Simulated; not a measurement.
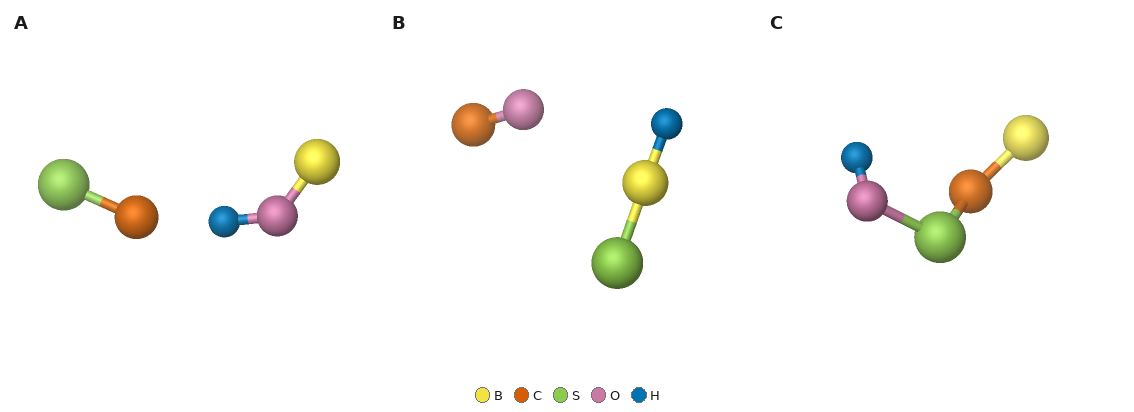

3 stationary structures of one formula. Geometries: PBE-D4/def2-SVP. Electronic energies: PBE-D4/def2-SVP, without zero-point energy. No frequency run is at hand to confirm each as a minimum.

**Which structure is the most stable?**

B is lowest (Cs); A lies 274.9 kJ/mol above it (Cs), C lies 491.4 kJ/mol above it (C1).

Cost: 3 timed runs behind this (inputs of 5 atoms) took 17 to 30 s of wall time each, on 2 threads of Arm Neoverse V2. The hosts were shared, so the times are rough. The program was a development build.
